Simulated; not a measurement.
Geometry optimisation.

```
crystal:
  lattice:
    - [2.967112, 0.0, 0.0]
    - [0.0, 2.967112, 0.0]
    - [0.0, 0.0, 2.967112]
  atoms:
    - { symbol: W, position: [0.0, 0.0, 0.0] }
    - { symbol: Cu, position: [0.5, 0.5, 0.5] }
  symmetry: { tolerance: 0.0003 }
kpoints:
  mp_grid: { grid: [6, 6, 6], shift: [0, 0, 0] }
magnetization:
  spin_polarized: false
scf:
  occupations: { method: fermi_dirac }
hamiltonian:
  pseudopotentials: { kind: paw }
  xc: pbe
  hubbard: { sites: [{ species: W, l: d, u_eff: 2.0 }], double_counting: amf }
basis:
  ecutwfc: 420
  ecutrho_ratio: 9
output:
  forces: true
  stress: true
  eigenvalues: true
relax:
  max_steps: 40
  cell: {}
```

Run as:
```bash
dft run input.yaml --threads 1 --pin off --max-ram 2560MiB --backend cpu --events-out ev --progress --plain --runs-dir out
```

Q: How does the optimisation go?

A: The optimisation met its thresholds at geometry 4, counting the start as the first. The energy fell by about 55 meV/atom from the first step to the last. All forces vanish by symmetry, so only the cell moves. The volume grows from 13.1 to 14.0 Å³ per atom (+7 %), overshooting to 14.5 at step 2, as the pressure goes from 19 GPa to about 0 GPa.

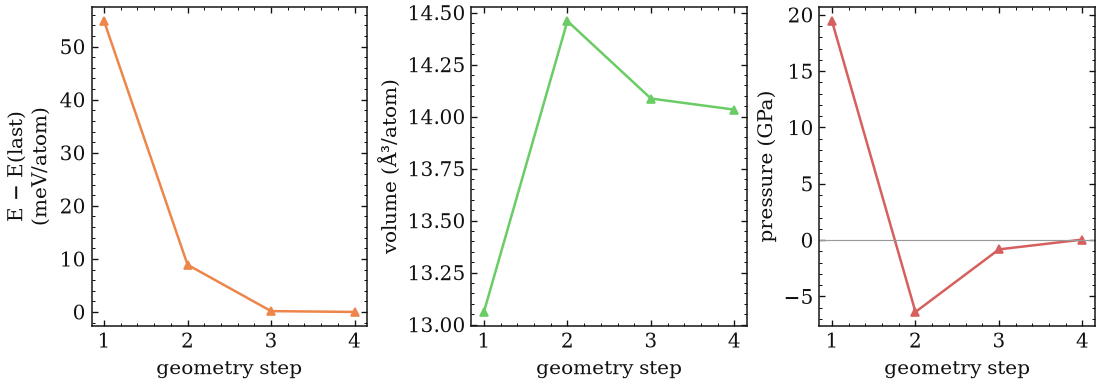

History of the run, step by step. Atoms and cell relax. A closing SCF on a freshly chosen basis isn't drawn.

The run behind this (2 atoms in its input) needed 6.1 s on one thread (processor not recorded). The program was a development build.
